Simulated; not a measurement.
## BNH₄ClF: molecular dynamics (part 1 of 3)

BNH₄ClF, computed with RKS PBE/def2-SVP.

It belongs to a series of runs on one base structure; here: dynamics from the highest image of the converged band. Figures and captions count atoms from 1; the log counts them from 0 in places.

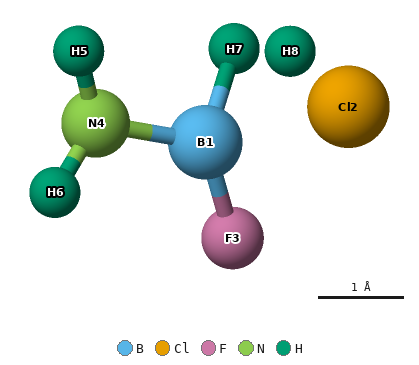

*The structure as given in the input (ball-and-stick view, seen at a tilt; atoms are numbered from 1 in the order of the input).*

Input:
```yaml
crystal:
  periodic: [false, false, false]
  atoms:
    - { symbol: B, position_ang: [-0.109822, 0.419007, -0.057252] }
    - { symbol: Cl, position_ang: [0.023964, -0.457719, 1.945485] }
    - { symbol: F, position_ang: [1.110316, 0.283999, -0.598068] }
    - { symbol: "N", position_ang: [-1.30145, 0.129309, -0.775176] }
    - { symbol: H, position_ang: [-2.212046, 0.200098, -0.321454] }
    - { symbol: H, position_ang: [-1.262176, -0.651815, -1.433625] }
    - { symbol: H, position_ang: [-0.242992, 1.672543, 0.509158] }
    - { symbol: H, position_ang: [-0.159994, 1.054478, 1.262229] }
basis:
  gaussian: { orbitals: def2-SVP }
hamiltonian:
  xc: pbe
md:
  timestep: 0.5
  n_steps: 200
  ensemble: nve
  temperature: 100.0
  initial_velocities: maxwell_boltzmann
  seed: 6373
```

Machine: 1 thread of Intel Xeon (Granite Rapids), 32 GiB of memory available, shared host.

Launched with:
```bash
dft run input.yaml --threads 1 --pin off --max-ram 2048MiB --backend cpu --events-out ev --progress --plain --runs-dir out
```

What the program printed:
```
Engine: dft, x86_64-unknown-linux-gnu
Functional definition: PBE
  parameter kappa = 0.804
  parameter beta = 0.06672455060314922
  exchange = pbe_x(kappa = kappa, mu = beta*pi^2/3)
  correlation = pbe_c(beta = beta)
901 factors; their error is unknown
mean field evaluation 1: about -17447.0611 eV, gradient 6.1e1 eV
mean field evaluation 2: about -17420.3630 eV, gradient 1.1e2 eV
mean field evaluation 4: about -17454.1575 eV, gradient 8.4e0 eV
mean field evaluation 8: about -17454.2861 eV, gradient 1.5e-1 eV
mean field evaluation 16: about -17454.2428 eV, gradient 1.1e-4 eV
mean field -17454.24277537 eV, -641.4315910843 hartree, gradient 3.4e-5 eV, S^2 0.000000; 0 other end points of the search recorded, 0 dependent functions left out
the calculation of the forces begins
reference -17454.24280326 eV, -641.4315921091 hartree; 21, 21 occupied and 59, 59 virtual orbitals, 901 factors
md step     0: t =     0.00 fs  T =   100.0 K  F+E_penalty+E_count = -17454.24277537 eV  E_kin = 0.077556 eV  conserved = -17454.16521937 eV  (27 SCF iters)
these checks for a lower state are left out or cut short: starts, cluster_reference, orbital_swaps, neighbouring_geometries, increment
901 factors; their error is unknown
mean field -17454.24108922 eV, -641.4315291193 hartree, gradient 9.2e-6 eV, S^2 0.000000; 0 other end points of the search recorded, 0 dependent functions left out
the calculation of the forces begins
reference -17454.24111708 eV, -641.4315301432 hartree; 21, 21 occupied and 59, 59 virtual orbitals, 901 factors
md step     1: t =     0.50 fs  T =    97.9 K  F+E_penalty+E_count = -17454.24108922 eV  E_kin = 0.075910 eV  conserved = -17454.16517924 eV  (31 SCF iters)
[... from here on the SCF iterations and repeated set-up lines of each step are left out, up to the last step ...]
md step     2: t =     1.00 fs  T =    92.3 K  F+E_penalty+E_count = -17454.23665431 eV  E_kin = 0.071577 eV  conserved = -17454.16507758 eV  (32 SCF iters)
md step     3: t =     1.50 fs  T =    85.2 K  F+E_penalty+E_count = -17454.23105584 eV  E_kin = 0.066099 eV  conserved = -17454.16495647 eV  (30 SCF iters)
md step     4: t =     2.00 fs  T =    79.1 K  F+E_penalty+E_count = -17454.22618855 eV  E_kin = 0.061325 eV  conserved = -17454.16486334 eV  (30 SCF iters)
md step     5: t =     2.50 fs  T =    75.7 K  F+E_penalty+E_count = -17454.22351930 eV  E_kin = 0.058688 eV  conserved = -17454.16483090 eV  (30 SCF iters)
md step     6: t =     3.00 fs  T =    75.7 K  F+E_penalty+E_count = -17454.22357075 eV  E_kin = 0.058705 eV  conserved = -17454.16486551 eV  (30 SCF iters)
md step     7: t =     3.50 fs  T =    78.5 K  F+E_penalty+E_count = -17454.22582167 eV  E_kin = 0.060876 eV  conserved = -17454.16494548 eV  (30 SCF iters)
md step     8: t =     4.00 fs  T =    82.5 K  F+E_penalty+E_count = -17454.22904308 eV  E_kin = 0.064011 eV  conserved = -17454.16503180 eV  (30 SCF iters)
md step     9: t =     4.50 fs  T =    86.2 K  F+E_penalty+E_count = -17454.23190836 eV  E_kin = 0.066824 eV  conserved = -17454.16508410 eV  (31 SCF iters)
md step    10: t =     5.00 fs  T =    88.4 K  F+E_penalty+E_count = -17454.23362317 eV  E_kin = 0.068546 eV  conserved = -17454.16507684 eV  (29 SCF iters)
md step    11: t =     5.50 fs  T =    89.4 K  F+E_penalty+E_count = -17454.23431978 eV  E_kin = 0.069309 eV  conserved = -17454.16501064 eV  (29 SCF iters)
md step    12: t =     6.00 fs  T =    90.4 K  F+E_penalty+E_count = -17454.23503825 eV  E_kin = 0.070124 eV  conserved = -17454.16491471 eV  (30 SCF iters)
md step    13: t =     6.50 fs  T =    93.4 K  F+E_penalty+E_count = -17454.23726383 eV  E_kin = 0.072427 eV  conserved = -17454.16483658 eV  (30 SCF iters)
md step    14: t =     7.00 fs  T =    99.8 K  F+E_penalty+E_count = -17454.24219308 eV  E_kin = 0.077374 eV  conserved = -17454.16481860 eV  (30 SCF iters)
md step    15: t =     7.50 fs  T =   109.9 K  F+E_penalty+E_count = -17454.25008681 eV  E_kin = 0.085213 eV  conserved = -17454.16487374 eV  (30 SCF iters)
md step    16: t =     8.00 fs  T =   122.6 K  F+E_penalty+E_count = -17454.26007707 eV  E_kin = 0.095101 eV  conserved = -17454.16497626 eV  (30 SCF iters)
md step    17: t =     8.50 fs  T =   136.0 K  F+E_penalty+E_count = -17454.27056695 eV  E_kin = 0.105492 eV  conserved = -17454.16507499 eV  (30 SCF iters)
md step    18: t =     9.00 fs  T =   148.2 K  F+E_penalty+E_count = -17454.28002075 eV  E_kin = 0.114900 eV  conserved = -17454.16512089 eV  (28 SCF iters)
md step    19: t =     9.50 fs  T =   158.1 K  F+E_penalty+E_count = -17454.28772550 eV  E_kin = 0.122634 eV  conserved = -17454.16509131 eV  (30 SCF iters)
md step    20: t =    10.00 fs  T =   166.5 K  F+E_penalty+E_count = -17454.29414736 eV  E_kin = 0.129148 eV  conserved = -17454.16499965 eV  (30 SCF iters)
md step    21: t =    10.50 fs  T =   175.2 K  F+E_penalty+E_count = -17454.30073385 eV  E_kin = 0.135847 eV  conserved = -17454.16488723 eV  (30 SCF iters)
md step    22: t =    11.00 fs  T =   186.3 K  F+E_penalty+E_count = -17454.30927954 eV  E_kin = 0.144476 eV  conserved = -17454.16480392 eV  (29 SCF iters)
md step    23: t =    11.50 fs  T =   201.6 K  F+E_penalty+E_count = -17454.32115318 eV  E_kin = 0.156367 eV  conserved = -17454.16478645 eV  (29 SCF iters)
md step    24: t =    12.00 fs  T =   221.6 K  F+E_penalty+E_count = -17454.33672438 eV  E_kin = 0.171881 eV  conserved = -17454.16484324 eV  (29 SCF iters)
md step    25: t =    12.50 fs  T =   245.3 K  F+E_penalty+E_count = -17454.35522400 eV  E_kin = 0.190271 eV  conserved = -17454.16495317 eV  (29 SCF iters)
md step    26: t =    13.00 fs  T =   270.8 K  F+E_penalty+E_count = -17454.37506847 eV  E_kin = 0.209992 eV  conserved = -17454.16507598 eV  (29 SCF iters)
md step    27: t =    13.50 fs  T =   295.7 K  F+E_penalty+E_count = -17454.39448908 eV  E_kin = 0.229322 eV  conserved = -17454.16516724 eV  (29 SCF iters)
md step    28: t =    14.00 fs  T =   318.5 K  F+E_penalty+E_count = -17454.41221609 eV  E_kin = 0.247020 eV  conserved = -17454.16519571 eV  (30 SCF iters)
md step    29: t =    14.50 fs  T =   338.9 K  F+E_penalty+E_count = -17454.42796392 eV  E_kin = 0.262811 eV  conserved = -17454.16515324 eV  (29 SCF iters)
md step    30: t =    15.00 fs  T =   357.8 K  F+E_penalty+E_count = -17454.44254342 eV  E_kin = 0.277483 eV  conserved = -17454.16506024 eV  (29 SCF iters)
md step    31: t =    15.50 fs  T =   377.2 K  F+E_penalty+E_count = -17454.45752926 eV  E_kin = 0.292570 eV  conserved = -17454.16495956 eV  (30 SCF iters)
md step    32: t =    16.00 fs  T =   399.3 K  F+E_penalty+E_count = -17454.47458038 eV  E_kin = 0.309681 eV  conserved = -17454.16489976 eV  (29 SCF iters)
md step    33: t =    16.50 fs  T =   425.2 K  F+E_penalty+E_count = -17454.49469062 eV  E_kin = 0.329780 eV  conserved = -17454.16491042 eV  (29 SCF iters)
md step    34: t =    17.00 fs  T =   454.8 K  F+E_penalty+E_count = -17454.51774038 eV  E_kin = 0.352755 eV  conserved = -17454.16498523 eV  (28 SCF iters)
md step    35: t =    17.50 fs  T =   486.8 K  F+E_penalty+E_count = -17454.54259785 eV  E_kin = 0.377512 eV  conserved = -17454.16508576 eV  (28 SCF iters)
md step    36: t =    18.00 fs  T =   519.0 K  F+E_penalty+E_count = -17454.56771399 eV  E_kin = 0.402550 eV  conserved = -17454.16516362 eV  (27 SCF iters)
md step    37: t =    18.50 fs  T =   550.2 K  F+E_penalty+E_count = -17454.59187559 eV  E_kin = 0.426689 eV  conserved = -17454.16518613 eV  (27 SCF iters)
md step    38: t =    19.00 fs  T =   579.7 K  F+E_penalty+E_count = -17454.61471380 eV  E_kin = 0.449561 eV  conserved = -17454.16515313 eV  (26 SCF iters)
md step    39: t =    19.50 fs  T =   608.1 K  F+E_penalty+E_count = -17454.63672188 eV  E_kin = 0.471628 eV  conserved = -17454.16509354 eV  (28 SCF iters)
md step    40: t =    20.00 fs  T =   636.7 K  F+E_penalty+E_count = -17454.65881754 eV  E_kin = 0.493769 eV  conserved = -17454.16504859 eV  (28 SCF iters)
md step    41: t =    20.50 fs  T =   666.2 K  F+E_penalty+E_count = -17454.68170590 eV  E_kin = 0.516656 eV  conserved = -17454.16505018 eV  (27 SCF iters)
md step    42: t =    21.00 fs  T =   696.6 K  F+E_penalty+E_count = -17454.70538078 eV  E_kin = 0.540275 eV  conserved = -17454.16510534 eV  (28 SCF iters)
md step    43: t =    21.50 fs  T =   727.0 K  F+E_penalty+E_count = -17454.72900769 eV  E_kin = 0.563814 eV  conserved = -17454.16519418 eV  (27 SCF iters)
md step    44: t =    22.00 fs  T =   755.5 K  F+E_penalty+E_count = -17454.75122507 eV  E_kin = 0.585945 eV  conserved = -17454.16528007 eV  (28 SCF iters)
md step    45: t =    22.50 fs  T =   780.6 K  F+E_penalty+E_count = -17454.77070483 eV  E_kin = 0.605377 eV  conserved = -17454.16532776 eV  (27 SCF iters)
md step    46: t =    23.00 fs  T =   801.2 K  F+E_penalty+E_count = -17454.78671515 eV  E_kin = 0.621401 eV  conserved = -17454.16531436 eV  (28 SCF iters)
md step    47: t =    23.50 fs  T =   817.8 K  F+E_penalty+E_count = -17454.79947398 eV  E_kin = 0.634234 eV  conserved = -17454.16523997 eV  (27 SCF iters)
md step    48: t =    24.00 fs  T =   831.7 K  F+E_penalty+E_count = -17454.81014912 eV  E_kin = 0.645020 eV  conserved = -17454.16512870 eV  (28 SCF iters)
md step    49: t =    24.50 fs  T =   845.1 K  F+E_penalty+E_count = -17454.82047540 eV  E_kin = 0.655453 eV  conserved = -17454.16502287 eV  (27 SCF iters)
md step    50: t =    25.00 fs  T =   860.2 K  F+E_penalty+E_count = -17454.83208357 eV  E_kin = 0.667114 eV  conserved = -17454.16496955 eV  (28 SCF iters)
md step    51: t =    25.50 fs  T =   877.8 K  F+E_penalty+E_count = -17454.84578148 eV  E_kin = 0.680786 eV  conserved = -17454.16499574 eV  (27 SCF iters)
md step    52: t =    26.00 fs  T =   897.5 K  F+E_penalty+E_count = -17454.86114162 eV  E_kin = 0.696050 eV  conserved = -17454.16509200 eV  (27 SCF iters)
md step    53: t =    26.50 fs  T =   917.3 K  F+E_penalty+E_count = -17454.87665363 eV  E_kin = 0.711441 eV  conserved = -17454.16521290 eV  (28 SCF iters)
md step    54: t =    27.00 fs  T =   935.0 K  F+E_penalty+E_count = -17454.89042458 eV  E_kin = 0.725125 eV  conserved = -17454.16529912 eV  (28 SCF iters)
md step    55: t =    27.50 fs  T =   948.7 K  F+E_penalty+E_count = -17454.90108641 eV  E_kin = 0.735777 eV  conserved = -17454.16530963 eV  (27 SCF iters)
md step    56: t =    28.00 fs  T =   958.3 K  F+E_penalty+E_count = -17454.90843237 eV  E_kin = 0.743190 eV  conserved = -17454.16524261 eV  (28 SCF iters)
md step    57: t =    28.50 fs  T =   964.9 K  F+E_penalty+E_count = -17454.91345621 eV  E_kin = 0.748321 eV  conserved = -17454.16513517 eV  (27 SCF iters)
md step    58: t =    29.00 fs  T =   970.6 K  F+E_penalty+E_count = -17454.91779690 eV  E_kin = 0.752756 eV  conserved = -17454.16504129 eV  (27 SCF iters)
md step    59: t =    29.50 fs  T =   977.2 K  F+E_penalty+E_count = -17454.92291177 eV  E_kin = 0.757908 eV  conserved = -17454.16500337 eV  (28 SCF iters)
md step    60: t =    30.00 fs  T =   985.6 K  F+E_penalty+E_count = -17454.92941973 eV  E_kin = 0.764388 eV  conserved = -17454.16503141 eV  (28 SCF iters)
md step    61: t =    30.50 fs  T =   995.2 K  F+E_penalty+E_count = -17454.93693254 eV  E_kin = 0.771831 eV  conserved = -17454.16510188 eV  (28 SCF iters)
md step    62: t =    31.00 fs  T =  1004.7 K  F+E_penalty+E_count = -17454.94440015 eV  E_kin = 0.779226 eV  conserved = -17454.16517415 eV  (28 SCF iters)
md step    63: t =    31.50 fs  T =  1012.8 K  F+E_penalty+E_count = -17454.95073065 eV  E_kin = 0.785519 eV  conserved = -17454.16521174 eV  (28 SCF iters)
md step    64: t =    32.00 fs  T =  1018.8 K  F+E_penalty+E_count = -17454.95535808 eV  E_kin = 0.790161 eV  conserved = -17454.16519704 eV  (28 SCF iters)
md step    65: t =    32.50 fs  T =  1023.0 K  F+E_penalty+E_count = -17454.95852627 eV  E_kin = 0.793391 eV  conserved = -17454.16513485 eV  (27 SCF iters)
md step    66: t =    33.00 fs  T =  1026.6 K  F+E_penalty+E_count = -17454.96122435 eV  E_kin = 0.796176 eV  conserved = -17454.16504795 eV  (28 SCF iters)
md step    67: t =    33.50 fs  T =  1031.3 K  F+E_penalty+E_count = -17454.96483271 eV  E_kin = 0.799863 eV  conserved = -17454.16496962 eV  (28 SCF iters)
md step    68: t =    34.00 fs  T =  1038.8 K  F+E_penalty+E_count = -17454.97059552 eV  E_kin = 0.805661 eV  conserved = -17454.16493409 eV  (27 SCF iters)
md step    69: t =    34.50 fs  T =  1049.7 K  F+E_penalty+E_count = -17454.97907804 eV  E_kin = 0.814114 eV  conserved = -17454.16496413 eV  (28 SCF iters)
md step    70: t =    35.00 fs  T =  1063.4 K  F+E_penalty+E_count = -17454.98981348 eV  E_kin = 0.824756 eV  conserved = -17454.16505787 eV  (27 SCF iters)
md step    71: t =    35.50 fs  T =  1078.1 K  F+E_penalty+E_count = -17455.00133686 eV  E_kin = 0.836152 eV  conserved = -17454.16518489 eV  (27 SCF iters)
md step    72: t =    36.00 fs  T =  1091.3 K  F+E_penalty+E_count = -17455.01166420 eV  E_kin = 0.846368 eV  conserved = -17454.16529645 eV  (27 SCF iters)
md step    73: t =    36.50 fs  T =  1100.8 K  F+E_penalty+E_count = -17455.01905425 eV  E_kin = 0.853708 eV  conserved = -17454.16534635 eV  (27 SCF iters)
md step    74: t =    37.00 fs  T =  1105.5 K  F+E_penalty+E_count = -17455.02272360 eV  E_kin = 0.857411 eV  conserved = -17454.16531278 eV  (27 SCF iters)
md step    75: t =    37.50 fs  T =  1106.3 K  F+E_penalty+E_count = -17455.02318765 eV  E_kin = 0.857981 eV  conserved = -17454.16520708 eV  (27 SCF iters)
md step    76: t =    38.00 fs  T =  1105.0 K  F+E_penalty+E_count = -17455.02208131 eV  E_kin = 0.857013 eV  conserved = -17454.16506834 eV  (27 SCF iters)
md step    77: t =    38.50 fs  T =  1104.5 K  F+E_penalty+E_count = -17455.02155147 eV  E_kin = 0.856606 eV  conserved = -17454.16494511 eV  (25 SCF iters)
md step    78: t =    39.00 fs  T =  1107.1 K  F+E_penalty+E_count = -17455.02350019 eV  E_kin = 0.858625 eV  conserved = -17454.16487485 eV  (27 SCF iters)
md step    79: t =    39.50 fs  T =  1114.2 K  F+E_penalty+E_count = -17455.02899053 eV  E_kin = 0.864117 eV  conserved = -17454.16487320 eV  (28 SCF iters)
md step    80: t =    40.00 fs  T =  1125.7 K  F+E_penalty+E_count = -17455.03799685 eV  E_kin = 0.873064 eV  conserved = -17454.16493252 eV  (28 SCF iters)
md step    81: t =    40.50 fs  T =  1140.4 K  F+E_penalty+E_count = -17455.04951153 eV  E_kin = 0.884480 eV  conserved = -17454.16503150 eV  (28 SCF iters)
md step    82: t =    41.00 fs  T =  1156.3 K  F+E_penalty+E_count = -17455.06189163 eV  E_kin = 0.896750 eV  conserved = -17454.16514143 eV  (28 SCF iters)
md step    83: t =    41.50 fs  T =  1170.9 K  F+E_penalty+E_count = -17455.07332517 eV  E_kin = 0.908093 eV  conserved = -17454.16523241 eV  (28 SCF iters)
md step    84: t =    42.00 fs  T =  1182.4 K  F+E_penalty+E_count = -17455.08230950 eV  E_kin = 0.917029 eV  conserved = -17454.16528023 eV  (27 SCF iters)
md step    85: t =    42.50 fs  T =  1189.8 K  F+E_penalty+E_count = -17455.08802729 eV  E_kin = 0.922753 eV  conserved = -17454.16527455 eV  (28 SCF iters)
md step    86: t =    43.00 fs  T =  1193.0 K  F+E_penalty+E_count = -17455.09049497 eV  E_kin = 0.925270 eV  conserved = -17454.16522543 eV  (28 SCF iters)
md step    87: t =    43.50 fs  T =  1193.0 K  F+E_penalty+E_count = -17455.09040719 eV  E_kin = 0.925249 eV  conserved = -17454.16515854 eV  (28 SCF iters)
md step    88: t =    44.00 fs  T =  1190.9 K  F+E_penalty+E_count = -17455.08874800 eV  E_kin = 0.923646 eV  conserved = -17454.16510182 eV  (28 SCF iters)
md step    89: t =    44.50 fs  T =  1187.9 K  F+E_penalty+E_count = -17455.08637696 eV  E_kin = 0.921307 eV  conserved = -17454.16506951 eV  (28 SCF iters)
md step    90: t =    45.00 fs  T =  1184.6 K  F+E_penalty+E_count = -17455.08382138 eV  E_kin = 0.918765 eV  conserved = -17454.16505623 eV  (28 SCF iters)
md step    91: t =    45.50 fs  T =  1181.5 K  F+E_penalty+E_count = -17455.08136046 eV  E_kin = 0.916316 eV  conserved = -17454.16504436 eV  (28 SCF iters)
```

Cost: the PBE/def2-SVP dynamics run behind this (8 atoms in its input) took 3 min (wall time) on one thread of Intel Xeon 6975P-C (Granite Rapids). The machine was shared with other jobs. The program was a development build.
